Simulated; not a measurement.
Single-point calculation of C3H3ClO2Zn

The run: single-point calculation of C3H3ClO2Zn, SMILES [Cl][Zn-]1[O]C=CC=[O+]1. Method and program: RKS PBE1PBE-d3bj/def2-mTZVP.

The geometry was changed on purpose from one at this level: PBE0-D4/def2-TZVP.

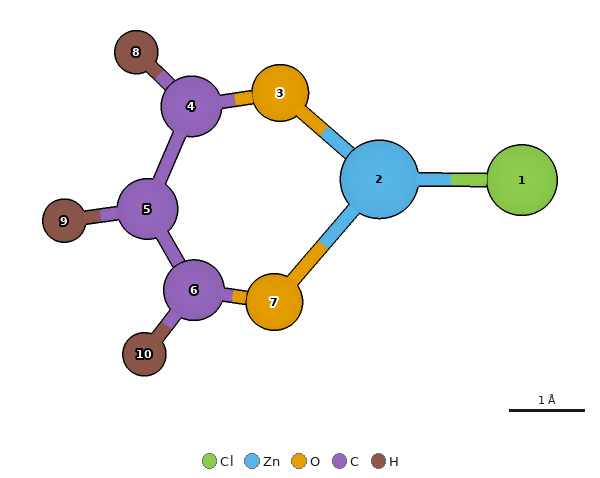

Fig. 1: The structure (ball-and-stick view, seen at a tilt; atoms are numbered from 1 in the order of the input). Sticks mark near contacts. Bond lengths as drawn: Cl–Zn 1.97 Å, C–C 1.36 to 1.51 Å, C–H 1.09 to 1.15 Å, C–O 1.16 to 1.25 Å and O–Zn 1.93 to 2.17 Å.

Input file
```yaml
crystal:
  periodic: [false, false, false]
  atoms:
    - {symbol: Cl, position_ang: [1.832078, -3.196909, 1.603889]}
    - {symbol: Zn, position_ang: [0.963292, -1.685857, 0.685714]}
    - {symbol: O, position_ang: [-0.227819, -1.337141, -0.797662]}
    - {symbol: C, position_ang: [-0.796473, -0.297156, -1.204793]}
    - {symbol: C, position_ang: [-0.598903, 0.982289, -0.424203]}
    - {symbol: C, position_ang: [0.168955, 1.144459, 0.686340]}
    - {symbol: O, position_ang: [0.813945, 0.395428, 1.297917]}
    - {symbol: H, position_ang: [-1.527934, -0.158044, -2.082814]}
    - {symbol: H, position_ang: [-0.999644, 1.966331, -0.846906]}
    - {symbol: H, position_ang: [0.150868, 2.178316, 1.034766]}
basis:
  gaussian: {orbitals: def2-mTZVP}
hamiltonian: {xc: {name: PBE1PBE}, dispersion: d3bj}
```

Run as:
```bash
dft run in.yaml --threads 4 --pin off --events-out ev --progress --plain --max-ram 11315MiB
```

What the program printed
```
Error: YAML parse error: error: line 16 column 19: hamiltonian.xc: no functional is named "PBE1PBE"; the names, which are not case-sensitive, are SVWN5, SPW92, PBE, PBE0, PBEsol, revPBE, revPBE0, RPBE, rPW86-PBE, HSE06, wPBEh, LC-wPBE, HISS, HF, BLYP, B3LYP, B3LYP5, BHLYP, CAM-B3LYP, r2SCAN, r2SCANh, r2SCAN0, r2SCAN50, B97, wB97, wB97X, wB97X-V, B97M-V, wB97M-V, B2PLYP, B2GP-PLYP, PBE0-DH, PBE-QIDH
  --> <input>:16:19
   |
14 | basis:
15 |   gaussian: {orbitals: def2-mTZVP}
16 | hamiltonian: {xc: {name: PBE1PBE}, dispersion: d3bj}
   |                   ^ hamiltonian.xc: no functional is named "PBE1PBE"; the names, which are not case-sensitive, are SVWN5, SPW92, PBE, PBE0, PBEsol, revPBE, revPBE0, RPBE, rPW86-PBE, HSE06, wPBEh, LC-wPBE, HISS, HF, BLYP, B3LYP, B3LYP5, BHLYP, CAM-B3LYP, r2SCAN, r2SCANh, r2SCAN0, r2SCAN50, B97, wB97, wB97X, wB97X-V, B97M-V, wB97M-V, B2PLYP, B2GP-PLYP, PBE0-DH, PBE-QIDH
```

Outcome

| quantity | value |
| --- | --- |
| outcome | refused by the program |
| hardware | 4 threads of Arm Neoverse V1, 23 GiB of memory available, shared host |

What went wrong

This input holds a deliberate fault: method. The program refused the input: “YAML parse error: error: line 16 column 19: hamiltonian.xc: no functional is named "PBE1PBE" …”

Cost: the run behind this (10 atoms in its input) lasted 0.05 s of wall time on 4 threads of Arm Neoverse V1. The machine was shared, so the time is rough. The program was a development build.
